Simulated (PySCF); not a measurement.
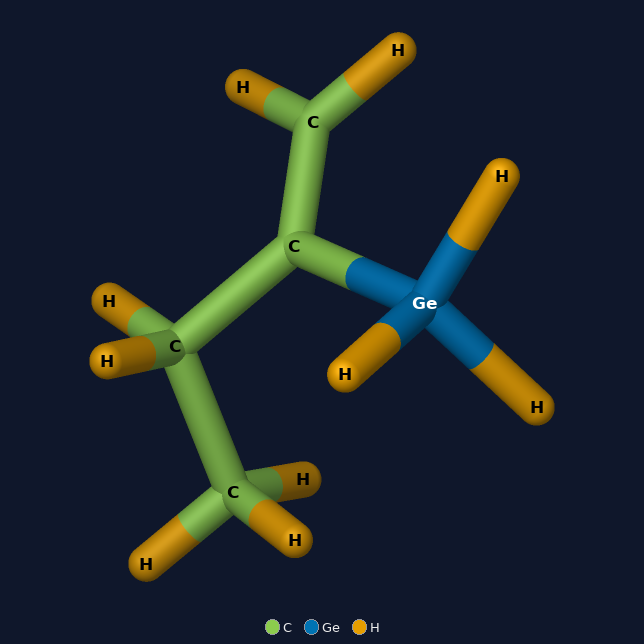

The computed structure is the end point of a GFN2-xTB optimisation. No frequency run is at hand to confirm it as a minimum. Properties computed with B3LYP/def2-SVPD, gas phase (PySCF 2.14.0). Excitations: vertical, linear response.

### What is the dipole moment?

0.77 D.

### Estimate the LUMO energy (Kohn–Sham orbital).

−0.31 eV.

### Give the brightest of the 8 lowest singlets at this level.

6.93 eV.

### What is the HOMO energy (Kohn–Sham orbital)?

−7.32 eV.

The geometry is semi-empirical. Around Ge such bond lengths and angles can be off by a tenth of an ångström or more and by several degrees, and values that hang on the shape move with them.

Run time: the TDDFT B3LYP/def2-SVPD run behind this (15 atoms in its input) took 29 s on one thread of Arm Neoverse V1, with a peak memory of 0.76 GiB. The host was shared with other jobs, which can slow a run.
